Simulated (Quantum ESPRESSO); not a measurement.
# The band structure of WO₂

A single layer of WO₂ with a hexagonal cell, 2.5 Å from its lowest to its highest nuclei, with a = 2.834 Å in the plane. These bands were calculated in Quantum ESPRESSO with the PBE functional and spin–orbit coupling (a plane-wave cutoff of 980 eV). Dots are the computed points. Zero is the top of the valence band.

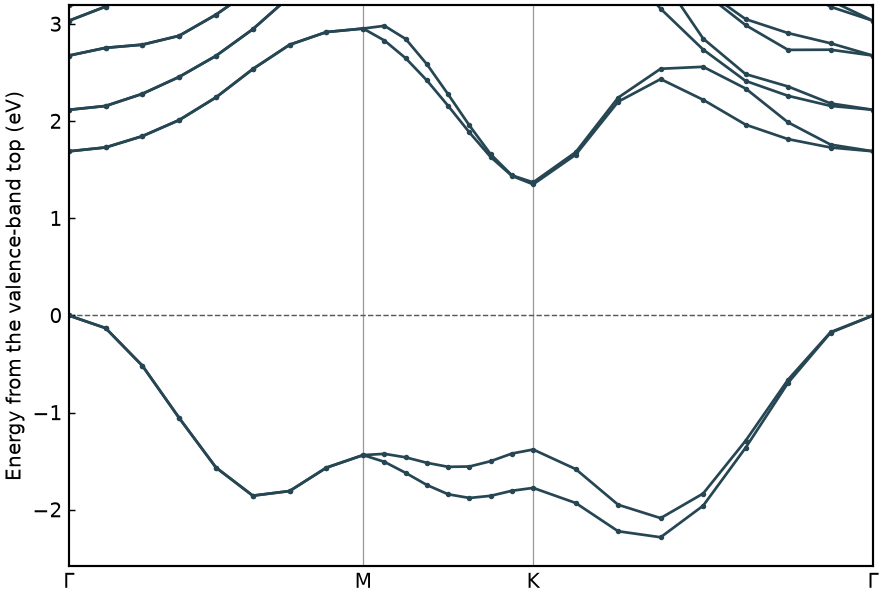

On the lines shown, the highest filled state is at Γ, the lowest empty one at K. That makes an indirect gap of 1.35 eV. Vertical transitions start at 1.69 eV, at Γ. PBE as a rule gives too small a gap, so the measured one is probably larger.

```
point  highest filled (eV)  lowest empty (eV)  difference (eV)
    Γ                 0.00               1.69             1.69
    M                −1.44               2.95             4.39
    K                −1.38               1.35             2.73
```

Wall times in the study that this comes from, which may hold more runs than are used here (Quantum ESPRESSO's pw.x, PBE, spin-orbit, WO2, 3 atoms, cutoff 72 Ry), all on 4 MPI ranks of Arm Neoverse V1, shared host:

| run | k-mesh | wall time |
| --- | --- | --- |
| SCF | 12×12×1 | 57 s |
| bands at fixed density | – | 29 s |

Each time is that of one step. Some steps read the files of earlier runs, which need not all be listed here.

[This study's Quantum ESPRESSO runs used version 7.5.]
